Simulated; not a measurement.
C2H3NOS: molecular dynamics (part 1 of 5)

C2H3NOS, SMILES COSC#N, computed with RKS BHLYP-D4/6-31G*.

It belongs to a series of runs on one base structure; here: dynamics from the start. Figures and captions count atoms from 1; the log counts them from 0 in places.

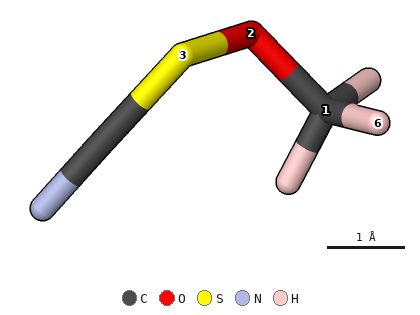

*The starting structure (stick view, seen at a tilt; atoms are numbered from 1 in the order of the input).*

Bond lengths as drawn: C–H 1.08 to 1.09 Å, C–N 1.15 Å, C–O 1.42 Å, C–S 1.70 Å and O–S 1.64 Å.

Input
```yaml
crystal:
  periodic: [false, false, false]
  atoms:
    - { symbol: C, position_ang: [-0.349013, -0.627944, 0.935354] }
    - { symbol: O, position_ang: [0.947425, -0.411976, 0.388417] }
    - { symbol: S, position_ang: [1.219913, 1.099521, -0.200188] }
    - { symbol: C, position_ang: [0.378496, 1.030065, -1.676004] }
    - { symbol: "N", position_ang: [-0.201871, 1.016432, -2.669942] }
    - { symbol: H, position_ang: [-0.569492, 0.098244, 1.711915] }
    - { symbol: H, position_ang: [-0.321137, -1.626122, 1.354599] }
    - { symbol: H, position_ang: [-1.104321, -0.57822, 0.155839] }
basis:
  gaussian: { orbitals: "6-31G*" }
hamiltonian:
  xc: { name: BHLYP }
  dispersion: d4
md:
  timestep: 0.25
  n_steps: 150
  ensemble: nvt_langevin
  temperature: 300.0
  initial_velocities: maxwell_boltzmann
  seed: 321848
  friction: 0.01
scf:
  lower_state_search: "off"
```

Machine: 1 thread of Arm Neoverse V2, 24 GiB of memory available, shared host.

Launch command:
```bash
dft run input.yaml --threads 1 --pin off --max-ram 2048MiB --backend cpu --events-out ev --progress --plain --runs-dir out
```

Log
```
Engine: dft, aarch64-unknown-linux-gnu
Functional definition: BHLYP
  parameter a = 0.5
  exchange = (1 - a)*b88_x + a*exact_x
  correlation = lyp_c
these checks for a lower state are left out or cut short: stability, starts, cluster_reference, orbital_swaps, neighbouring_geometries, increment
900 factors; integrals over basis functions are off by at most 3.4e-4 eV
mean field evaluation 1: about -16484.1608 eV, gradient 4.8e1 eV
mean field evaluation 2: about -16478.5273 eV, gradient 7.0e1 eV
mean field evaluation 4: about -16489.2012 eV, gradient 3.7e0 eV
mean field evaluation 8: about -16489.3100 eV, gradient 9.9e-2 eV
mean field evaluation 16: about -16489.3100 eV, gradient 1.0e-4 eV
mean field -16489.31001748 eV, -605.9709662866 hartree, gradient 3.2e-6 eV, S^2 0.000000; 0 other end points of the search recorded, 0 dependent functions left out
the calculation of the forces begins
reference -16489.31015278 eV, -605.9709712586 hartree; 23, 23 occupied and 62, 62 virtual orbitals, 900 factors
md step     0: t =     0.00 fs  T =   262.5 K  F+E_penalty+E_count = -16489.50516853 eV  E_kin = 0.271446 eV  (17 SCF iters)
these checks for a lower state are left out or cut short: stability, starts, cluster_reference, orbital_swaps, neighbouring_geometries, increment
900 factors; integrals over basis functions are off by at most 3.4e-4 eV
mean field -16489.30937584 eV, -605.9709427068 hartree, gradient 3.3e-6 eV, S^2 0.000000; 0 other end points of the search recorded, 0 dependent functions left out
the calculation of the forces begins
reference -16489.30951110 eV, -605.9709476776 hartree; 23, 23 occupied and 62, 62 virtual orbitals, 900 factors
md step     1: t =     0.25 fs  T =   264.3 K  F+E_penalty+E_count = -16489.50448646 eV  E_kin = 0.273336 eV  (18 SCF iters)
[... from here on the SCF iterations and repeated set-up lines of each step are left out, up to the last step ...]
md step     2: t =     0.50 fs  T =   253.1 K  F+E_penalty+E_count = -16489.50251821 eV  E_kin = 0.261743 eV  (17 SCF iters)
md step     3: t =     0.75 fs  T =   251.7 K  F+E_penalty+E_count = -16489.49947281 eV  E_kin = 0.260305 eV  (17 SCF iters)
md step     4: t =     1.00 fs  T =   248.2 K  F+E_penalty+E_count = -16489.49536489 eV  E_kin = 0.256625 eV  (17 SCF iters)
md step     5: t =     1.25 fs  T =   236.9 K  F+E_penalty+E_count = -16489.49026586 eV  E_kin = 0.245018 eV  (17 SCF iters)
md step     6: t =     1.50 fs  T =   226.9 K  F+E_penalty+E_count = -16489.48451275 eV  E_kin = 0.234601 eV  (17 SCF iters)
md step     7: t =     1.75 fs  T =   219.0 K  F+E_penalty+E_count = -16489.47835865 eV  E_kin = 0.226413 eV  (17 SCF iters)
md step     8: t =     2.00 fs  T =   219.3 K  F+E_penalty+E_count = -16489.47178234 eV  E_kin = 0.226756 eV  (17 SCF iters)
md step     9: t =     2.25 fs  T =   217.2 K  F+E_penalty+E_count = -16489.46511782 eV  E_kin = 0.224575 eV  (17 SCF iters)
md step    10: t =     2.50 fs  T =   215.1 K  F+E_penalty+E_count = -16489.45871652 eV  E_kin = 0.222451 eV  (17 SCF iters)
md step    11: t =     2.75 fs  T =   207.6 K  F+E_penalty+E_count = -16489.45264106 eV  E_kin = 0.214659 eV  (17 SCF iters)
md step    12: t =     3.00 fs  T =   197.2 K  F+E_penalty+E_count = -16489.44711924 eV  E_kin = 0.203919 eV  (17 SCF iters)
md step    13: t =     3.25 fs  T =   198.7 K  F+E_penalty+E_count = -16489.44212123 eV  E_kin = 0.205499 eV  (17 SCF iters)
md step    14: t =     3.50 fs  T =   197.7 K  F+E_penalty+E_count = -16489.43755780 eV  E_kin = 0.204393 eV  (17 SCF iters)
md step    15: t =     3.75 fs  T =   196.1 K  F+E_penalty+E_count = -16489.43344747 eV  E_kin = 0.202784 eV  (17 SCF iters)
md step    16: t =     4.00 fs  T =   189.4 K  F+E_penalty+E_count = -16489.42988168 eV  E_kin = 0.195870 eV  (16 SCF iters)
md step    17: t =     4.25 fs  T =   188.3 K  F+E_penalty+E_count = -16489.42649038 eV  E_kin = 0.194714 eV  (16 SCF iters)
md step    18: t =     4.50 fs  T =   191.2 K  F+E_penalty+E_count = -16489.42311197 eV  E_kin = 0.197707 eV  (16 SCF iters)
md step    19: t =     4.75 fs  T =   173.2 K  F+E_penalty+E_count = -16489.41983458 eV  E_kin = 0.179086 eV  (17 SCF iters)
md step    20: t =     5.00 fs  T =   168.3 K  F+E_penalty+E_count = -16489.41654110 eV  E_kin = 0.174031 eV  (17 SCF iters)
md step    21: t =     5.25 fs  T =   172.9 K  F+E_penalty+E_count = -16489.41309268 eV  E_kin = 0.178839 eV  (17 SCF iters)
md step    22: t =     5.50 fs  T =   165.9 K  F+E_penalty+E_count = -16489.40940407 eV  E_kin = 0.171538 eV  (17 SCF iters)
md step    23: t =     5.75 fs  T =   166.3 K  F+E_penalty+E_count = -16489.40530583 eV  E_kin = 0.171934 eV  (17 SCF iters)
md step    24: t =     6.00 fs  T =   168.3 K  F+E_penalty+E_count = -16489.40113690 eV  E_kin = 0.174085 eV  (17 SCF iters)
md step    25: t =     6.25 fs  T =   161.3 K  F+E_penalty+E_count = -16489.39724287 eV  E_kin = 0.166783 eV  (17 SCF iters)
md step    26: t =     6.50 fs  T =   165.5 K  F+E_penalty+E_count = -16489.39382147 eV  E_kin = 0.171133 eV  (17 SCF iters)
md step    27: t =     6.75 fs  T =   157.0 K  F+E_penalty+E_count = -16489.39112427 eV  E_kin = 0.162373 eV  (17 SCF iters)
md step    28: t =     7.00 fs  T =   151.4 K  F+E_penalty+E_count = -16489.38948769 eV  E_kin = 0.156599 eV  (16 SCF iters)
md step    29: t =     7.25 fs  T =   162.5 K  F+E_penalty+E_count = -16489.38875595 eV  E_kin = 0.168018 eV  (16 SCF iters)
md step    30: t =     7.50 fs  T =   160.8 K  F+E_penalty+E_count = -16489.38853778 eV  E_kin = 0.166319 eV  (16 SCF iters)
md step    31: t =     7.75 fs  T =   169.8 K  F+E_penalty+E_count = -16489.38894680 eV  E_kin = 0.175610 eV  (16 SCF iters)
md step    32: t =     8.00 fs  T =   187.6 K  F+E_penalty+E_count = -16489.38997811 eV  E_kin = 0.194041 eV  (16 SCF iters)
md step    33: t =     8.25 fs  T =   198.0 K  F+E_penalty+E_count = -16489.39130212 eV  E_kin = 0.204745 eV  (16 SCF iters)
md step    34: t =     8.50 fs  T =   208.3 K  F+E_penalty+E_count = -16489.39286986 eV  E_kin = 0.215446 eV  (16 SCF iters)
md step    35: t =     8.75 fs  T =   207.1 K  F+E_penalty+E_count = -16489.39443849 eV  E_kin = 0.214106 eV  (16 SCF iters)
md step    36: t =     9.00 fs  T =   204.6 K  F+E_penalty+E_count = -16489.39561690 eV  E_kin = 0.211621 eV  (16 SCF iters)
md step    37: t =     9.25 fs  T =   203.8 K  F+E_penalty+E_count = -16489.39661581 eV  E_kin = 0.210751 eV  (16 SCF iters)
md step    38: t =     9.50 fs  T =   202.3 K  F+E_penalty+E_count = -16489.39716120 eV  E_kin = 0.209244 eV  (16 SCF iters)
md step    39: t =     9.75 fs  T =   204.6 K  F+E_penalty+E_count = -16489.39697982 eV  E_kin = 0.211540 eV  (16 SCF iters)
md step    40: t =    10.00 fs  T =   211.0 K  F+E_penalty+E_count = -16489.39638121 eV  E_kin = 0.218225 eV  (16 SCF iters)
md step    41: t =    10.25 fs  T =   206.4 K  F+E_penalty+E_count = -16489.39555234 eV  E_kin = 0.213383 eV  (16 SCF iters)
md step    42: t =    10.50 fs  T =   207.2 K  F+E_penalty+E_count = -16489.39471828 eV  E_kin = 0.214299 eV  (17 SCF iters)
md step    43: t =    10.75 fs  T =   199.4 K  F+E_penalty+E_count = -16489.39405728 eV  E_kin = 0.206209 eV  (16 SCF iters)
md step    44: t =    11.00 fs  T =   196.5 K  F+E_penalty+E_count = -16489.39340310 eV  E_kin = 0.203156 eV  (16 SCF iters)
md step    45: t =    11.25 fs  T =   192.3 K  F+E_penalty+E_count = -16489.39272118 eV  E_kin = 0.198822 eV  (17 SCF iters)
md step    46: t =    11.50 fs  T =   193.4 K  F+E_penalty+E_count = -16489.39263013 eV  E_kin = 0.199986 eV  (17 SCF iters)
md step    47: t =    11.75 fs  T =   188.0 K  F+E_penalty+E_count = -16489.39283054 eV  E_kin = 0.194433 eV  (17 SCF iters)
md step    48: t =    12.00 fs  T =   201.5 K  F+E_penalty+E_count = -16489.39293111 eV  E_kin = 0.208416 eV  (17 SCF iters)
md step    49: t =    12.25 fs  T =   204.9 K  F+E_penalty+E_count = -16489.39269500 eV  E_kin = 0.211889 eV  (17 SCF iters)
md step    50: t =    12.50 fs  T =   203.3 K  F+E_penalty+E_count = -16489.39191648 eV  E_kin = 0.210257 eV  (17 SCF iters)
md step    51: t =    12.75 fs  T =   201.6 K  F+E_penalty+E_count = -16489.39071944 eV  E_kin = 0.208470 eV  (17 SCF iters)
md step    52: t =    13.00 fs  T =   190.9 K  F+E_penalty+E_count = -16489.38906494 eV  E_kin = 0.197436 eV  (17 SCF iters)
md step    53: t =    13.25 fs  T =   189.0 K  F+E_penalty+E_count = -16489.38680365 eV  E_kin = 0.195433 eV  (17 SCF iters)
md step    54: t =    13.50 fs  T =   195.1 K  F+E_penalty+E_count = -16489.38427813 eV  E_kin = 0.201781 eV  (17 SCF iters)
md step    55: t =    13.75 fs  T =   202.5 K  F+E_penalty+E_count = -16489.38177264 eV  E_kin = 0.209390 eV  (17 SCF iters)
md step    56: t =    14.00 fs  T =   214.0 K  F+E_penalty+E_count = -16489.37902025 eV  E_kin = 0.221303 eV  (17 SCF iters)
md step    57: t =    14.25 fs  T =   204.5 K  F+E_penalty+E_count = -16489.37592616 eV  E_kin = 0.211459 eV  (17 SCF iters)
md step    58: t =    14.50 fs  T =   205.9 K  F+E_penalty+E_count = -16489.37267245 eV  E_kin = 0.212944 eV  (17 SCF iters)
md step    59: t =    14.75 fs  T =   202.9 K  F+E_penalty+E_count = -16489.36889350 eV  E_kin = 0.209764 eV  (17 SCF iters)
md step    60: t =    15.00 fs  T =   184.4 K  F+E_penalty+E_count = -16489.36463690 eV  E_kin = 0.190688 eV  (17 SCF iters)
md step    61: t =    15.25 fs  T =   177.3 K  F+E_penalty+E_count = -16489.36043283 eV  E_kin = 0.183326 eV  (17 SCF iters)
md step    62: t =    15.50 fs  T =   175.5 K  F+E_penalty+E_count = -16489.35642702 eV  E_kin = 0.181490 eV  (17 SCF iters)
md step    63: t =    15.75 fs  T =   163.9 K  F+E_penalty+E_count = -16489.35277381 eV  E_kin = 0.169516 eV  (17 SCF iters)
md step    64: t =    16.00 fs  T =   165.8 K  F+E_penalty+E_count = -16489.34968352 eV  E_kin = 0.171451 eV  (17 SCF iters)
md step    65: t =    16.25 fs  T =   161.2 K  F+E_penalty+E_count = -16489.34714158 eV  E_kin = 0.166646 eV  (17 SCF iters)
md step    66: t =    16.50 fs  T =   168.3 K  F+E_penalty+E_count = -16489.34526661 eV  E_kin = 0.174031 eV  (17 SCF iters)
md step    67: t =    16.75 fs  T =   168.1 K  F+E_penalty+E_count = -16489.34421818 eV  E_kin = 0.173850 eV  (16 SCF iters)
md step    68: t =    17.00 fs  T =   176.6 K  F+E_penalty+E_count = -16489.34424138 eV  E_kin = 0.182655 eV  (17 SCF iters)
md step    69: t =    17.25 fs  T =   174.0 K  F+E_penalty+E_count = -16489.34515875 eV  E_kin = 0.179891 eV  (17 SCF iters)
md step    70: t =    17.50 fs  T =   158.2 K  F+E_penalty+E_count = -16489.34714564 eV  E_kin = 0.163632 eV  (17 SCF iters)
md step    71: t =    17.75 fs  T =   168.2 K  F+E_penalty+E_count = -16489.35061177 eV  E_kin = 0.173907 eV  (17 SCF iters)
md step    72: t =    18.00 fs  T =   174.2 K  F+E_penalty+E_count = -16489.35486042 eV  E_kin = 0.180185 eV  (17 SCF iters)
md step    73: t =    18.25 fs  T =   182.7 K  F+E_penalty+E_count = -16489.35942106 eV  E_kin = 0.188974 eV  (17 SCF iters)
md step    74: t =    18.50 fs  T =   191.6 K  F+E_penalty+E_count = -16489.36372945 eV  E_kin = 0.198093 eV  (17 SCF iters)
md step    75: t =    18.75 fs  T =   198.0 K  F+E_penalty+E_count = -16489.36693914 eV  E_kin = 0.204797 eV  (17 SCF iters)
md step    76: t =    19.00 fs  T =   208.4 K  F+E_penalty+E_count = -16489.36864339 eV  E_kin = 0.215462 eV  (17 SCF iters)
md step    77: t =    19.25 fs  T =   198.1 K  F+E_penalty+E_count = -16489.36868641 eV  E_kin = 0.204889 eV  (17 SCF iters)
md step    78: t =    19.50 fs  T =   205.1 K  F+E_penalty+E_count = -16489.36684456 eV  E_kin = 0.212109 eV  (17 SCF iters)
md step    79: t =    19.75 fs  T =   196.7 K  F+E_penalty+E_count = -16489.36290941 eV  E_kin = 0.203437 eV  (17 SCF iters)
md step    80: t =    20.00 fs  T =   188.3 K  F+E_penalty+E_count = -16489.35710492 eV  E_kin = 0.194757 eV  (17 SCF iters)
md step    81: t =    20.25 fs  T =   182.4 K  F+E_penalty+E_count = -16489.35055939 eV  E_kin = 0.188631 eV  (17 SCF iters)
md step    82: t =    20.50 fs  T =   172.1 K  F+E_penalty+E_count = -16489.34443960 eV  E_kin = 0.177946 eV  (17 SCF iters)
md step    83: t =    20.75 fs  T =   160.7 K  F+E_penalty+E_count = -16489.33899872 eV  E_kin = 0.166137 eV  (17 SCF iters)
md step    84: t =    21.00 fs  T =   160.7 K  F+E_penalty+E_count = -16489.33492880 eV  E_kin = 0.166154 eV  (16 SCF iters)
md step    85: t =    21.25 fs  T =   148.6 K  F+E_penalty+E_count = -16489.33355146 eV  E_kin = 0.153683 eV  (16 SCF iters)
md step    86: t =    21.50 fs  T =   146.2 K  F+E_penalty+E_count = -16489.33498429 eV  E_kin = 0.151212 eV  (16 SCF iters)
md step    87: t =    21.75 fs  T =   145.9 K  F+E_penalty+E_count = -16489.33843698 eV  E_kin = 0.150891 eV  (16 SCF iters)
md step    88: t =    22.00 fs  T =   147.4 K  F+E_penalty+E_count = -16489.34339730 eV  E_kin = 0.152424 eV  (16 SCF iters)
md step    89: t =    22.25 fs  T =   158.6 K  F+E_penalty+E_count = -16489.34964975 eV  E_kin = 0.164034 eV  (16 SCF iters)
md step    90: t =    22.50 fs  T =   169.9 K  F+E_penalty+E_count = -16489.35712828 eV  E_kin = 0.175674 eV  (16 SCF iters)
md step    91: t =    22.75 fs  T =   186.4 K  F+E_penalty+E_count = -16489.36528214 eV  E_kin = 0.192781 eV  (16 SCF iters)
md step    92: t =    23.00 fs  T =   195.9 K  F+E_penalty+E_count = -16489.37295444 eV  E_kin = 0.202613 eV  (16 SCF iters)
md step    93: t =    23.25 fs  T =   197.9 K  F+E_penalty+E_count = -16489.37913321 eV  E_kin = 0.204613 eV  (16 SCF iters)
md step    94: t =    23.50 fs  T =   191.9 K  F+E_penalty+E_count = -16489.38311459 eV  E_kin = 0.198467 eV  (16 SCF iters)
md step    95: t =    23.75 fs  T =   189.4 K  F+E_penalty+E_count = -16489.38453735 eV  E_kin = 0.195846 eV  (16 SCF iters)
md step    96: t =    24.00 fs  T =   193.3 K  F+E_penalty+E_count = -16489.38342299 eV  E_kin = 0.199926 eV  (16 SCF iters)
md step    97: t =    24.25 fs  T =   196.0 K  F+E_penalty+E_count = -16489.38003528 eV  E_kin = 0.202684 eV  (16 SCF iters)
md step    98: t =    24.50 fs  T =   183.9 K  F+E_penalty+E_count = -16489.37497645 eV  E_kin = 0.190212 eV  (16 SCF iters)
md step    99: t =    24.75 fs  T =   181.5 K  F+E_penalty+E_count = -16489.36934346 eV  E_kin = 0.187732 eV  (17 SCF iters)
md step   100: t =    25.00 fs  T =   181.4 K  F+E_penalty+E_count = -16489.36340141 eV  E_kin = 0.187539 eV  (17 SCF iters)
md step   101: t =    25.25 fs  T =   166.3 K  F+E_penalty+E_count = -16489.35748379 eV  E_kin = 0.172012 eV  (17 SCF iters)
md step   102: t =    25.50 fs  T =   151.8 K  F+E_penalty+E_count = -16489.35270963 eV  E_kin = 0.156956 eV  (17 SCF iters)
md step   103: t =    25.75 fs  T =   149.7 K  F+E_penalty+E_count = -16489.34942971 eV  E_kin = 0.154831 eV  (17 SCF iters)
md step   104: t =    26.00 fs  T =   162.8 K  F+E_penalty+E_count = -16489.34769493 eV  E_kin = 0.168382 eV  (17 SCF iters)
md step   105: t =    26.25 fs  T =   164.9 K  F+E_penalty+E_count = -16489.34697367 eV  E_kin = 0.170560 eV  (17 SCF iters)
md step   106: t =    26.50 fs  T =   174.9 K  F+E_penalty+E_count = -16489.34764325 eV  E_kin = 0.180879 eV  (17 SCF iters)
md step   107: t =    26.75 fs  T =   180.9 K  F+E_penalty+E_count = -16489.35006152 eV  E_kin = 0.187075 eV  (17 SCF iters)
md step   108: t =    27.00 fs  T =   183.8 K  F+E_penalty+E_count = -16489.35389693 eV  E_kin = 0.190056 eV  (17 SCF iters)
md step   109: t =    27.25 fs  T =   181.4 K  F+E_penalty+E_count = -16489.35894332 eV  E_kin = 0.187557 eV  (17 SCF iters)
md step   110: t =    27.50 fs  T =   192.1 K  F+E_penalty+E_count = -16489.36500525 eV  E_kin = 0.198671 eV  (17 SCF iters)
md step   111: t =    27.75 fs  T =   183.7 K  F+E_penalty+E_count = -16489.37167294 eV  E_kin = 0.189978 eV  (17 SCF iters)
md step   112: t =    28.00 fs  T =   197.5 K  F+E_penalty+E_count = -16489.37826273 eV  E_kin = 0.204268 eV  (17 SCF iters)
md step   113: t =    28.25 fs  T =   202.8 K  F+E_penalty+E_count = -16489.38405686 eV  E_kin = 0.209761 eV  (16 SCF iters)
md step   114: t =    28.50 fs  T =   203.6 K  F+E_penalty+E_count = -16489.38902429 eV  E_kin = 0.210580 eV  (16 SCF iters)
md step   115: t =    28.75 fs  T =   200.1 K  F+E_penalty+E_count = -16489.39272634 eV  E_kin = 0.206949 eV  (16 SCF iters)
md step   116: t =    29.00 fs  T =   194.5 K  F+E_penalty+E_count = -16489.39459957 eV  E_kin = 0.201108 eV  (16 SCF iters)
md step   117: t =    29.25 fs  T =   185.3 K  F+E_penalty+E_count = -16489.39460990 eV  E_kin = 0.191657 eV  (16 SCF iters)
md step   118: t =    29.50 fs  T =   177.1 K  F+E_penalty+E_count = -16489.39294568 eV  E_kin = 0.183130 eV  (16 SCF iters)
md step   119: t =    29.75 fs  T =   171.8 K  F+E_penalty+E_count = -16489.38984562 eV  E_kin = 0.177670 eV  (16 SCF iters)
md step   120: t =    30.00 fs  T =   176.3 K  F+E_penalty+E_count = -16489.38542150 eV  E_kin = 0.182355 eV  (16 SCF iters)
md step   121: t =    30.25 fs  T =   176.9 K  F+E_penalty+E_count = -16489.38044183 eV  E_kin = 0.182978 eV  (16 SCF iters)
md step   122: t =    30.50 fs  T =   169.4 K  F+E_penalty+E_count = -16489.37530005 eV  E_kin = 0.175160 eV  (16 SCF iters)
md step   123: t =    30.75 fs  T =   166.7 K  F+E_penalty+E_count = -16489.37025726 eV  E_kin = 0.172414 eV  (16 SCF iters)
md step   124: t =    31.00 fs  T =   170.9 K  F+E_penalty+E_count = -16489.36577178 eV  E_kin = 0.176731 eV  (16 SCF iters)
md step   125: t =    31.25 fs  T =   164.2 K  F+E_penalty+E_count = -16489.36218164 eV  E_kin = 0.169833 eV  (16 SCF iters)
md step   126: t =    31.50 fs  T =   161.0 K  F+E_penalty+E_count = -16489.36022306 eV  E_kin = 0.166448 eV  (16 SCF iters)
md step   127: t =    31.75 fs  T =   166.5 K  F+E_penalty+E_count = -16489.36017077 eV  E_kin = 0.172135 eV  (16 SCF iters)
md step   128: t =    32.00 fs  T =   159.3 K  F+E_penalty+E_count = -16489.36164337 eV  E_kin = 0.164721 eV  (16 SCF iters)
md step   129: t =    32.25 fs  T =   172.1 K  F+E_penalty+E_count = -16489.36411107 eV  E_kin = 0.177924 eV  (17 SCF iters)
md step   130: t =    32.50 fs  T =   174.5 K  F+E_penalty+E_count = -16489.36808090 eV  E_kin = 0.180431 eV  (17 SCF iters)
md step   131: t =    32.75 fs  T =   182.9 K  F+E_penalty+E_count = -16489.37342615 eV  E_kin = 0.189161 eV  (17 SCF iters)
md step   132: t =    33.00 fs  T =   179.3 K  F+E_penalty+E_count = -16489.37833630 eV  E_kin = 0.185385 eV  (17 SCF iters)
md step   133: t =    33.25 fs  T =   187.0 K  F+E_penalty+E_count = -16489.38236653 eV  E_kin = 0.193387 eV  (16 SCF iters)
md step   134: t =    33.50 fs  T =   189.3 K  F+E_penalty+E_count = -16489.38521553 eV  E_kin = 0.195769 eV  (16 SCF iters)
md step   135: t =    33.75 fs  T =   196.4 K  F+E_penalty+E_count = -16489.38666968 eV  E_kin = 0.203058 eV  (16 SCF iters)
md step   136: t =    34.00 fs  T =   202.9 K  F+E_penalty+E_count = -16489.38647707 eV  E_kin = 0.209794 eV  (17 SCF iters)
md step   137: t =    34.25 fs  T =   202.8 K  F+E_penalty+E_count = -16489.38456720 eV  E_kin = 0.209743 eV  (17 SCF iters)
md step   138: t =    34.50 fs  T =   198.5 K  F+E_penalty+E_count = -16489.38102843 eV  E_kin = 0.205227 eV  (16 SCF iters)
md step   139: t =    34.75 fs  T =   197.2 K  F+E_penalty+E_count = -16489.37600999 eV  E_kin = 0.203908 eV  (16 SCF iters)
md step   140: t =    35.00 fs  T =   184.4 K  F+E_penalty+E_count = -16489.37034465 eV  E_kin = 0.190644 eV  (17 SCF iters)
md step   141: t =    35.25 fs  T =   183.0 K  F+E_penalty+E_count = -16489.36450528 eV  E_kin = 0.189185 eV  (17 SCF iters)
md step   142: t =    35.50 fs  T =   183.9 K  F+E_penalty+E_count = -16489.35840268 eV  E_kin = 0.190154 eV  (17 SCF iters)
md step   143: t =    35.75 fs  T =   174.9 K  F+E_penalty+E_count = -16489.35264098 eV  E_kin = 0.180819 eV  (17 SCF iters)
md step   144: t =    36.00 fs  T =   163.8 K  F+E_penalty+E_count = -16489.34816378 eV  E_kin = 0.169412 eV  (16 SCF iters)
md step   145: t =    36.25 fs  T =   157.9 K  F+E_penalty+E_count = -16489.34550350 eV  E_kin = 0.163323 eV  (16 SCF iters)
md step   146: t =    36.50 fs  T =   140.3 K  F+E_penalty+E_count = -16489.34502455 eV  E_kin = 0.145104 eV  (16 SCF iters)
md step   147: t =    36.75 fs  T =   149.6 K  F+E_penalty+E_count = -16489.34701016 eV  E_kin = 0.154708 eV  (16 SCF iters)
md step   148: t =    37.00 fs  T =   150.7 K  F+E_penalty+E_count = -16489.35160941 eV  E_kin = 0.155863 eV  (16 SCF iters)
md step   149: t =    37.25 fs  T =   146.8 K  F+E_penalty+E_count = -16489.35811944 eV  E_kin = 0.151838 eV  (16 SCF iters)
these checks for a lower state are left out or cut short: stability, starts, cluster_reference, orbital_swaps, neighbouring_geometries, increment
900 factors; integrals over basis functions are off by at most 3.5e-4 eV
mean field -16489.17270211 eV, -605.9659200400 hartree, gradient 2.9e-6 eV, S^2 0.000000; 0 other end points of the search recorded, 0 dependent functions left out
the calculation of the forces begins
reference -16489.17283688 eV, -605.9659249925 hartree; 23, 23 occupied and 62, 62 virtual orbitals, 900 factors
md step   150: t =    37.50 fs  T =   163.1 K  F+E_penalty+E_count = -16489.36618233 eV  E_kin = 0.168626 eV  (16 SCF iters)
```

Time and hardware: the BHLYP-D4/6-31G* dynamics run behind this (8 atoms in its input) took 5 min on one thread of Arm Neoverse V2. The machine was shared, and the program was a development build.
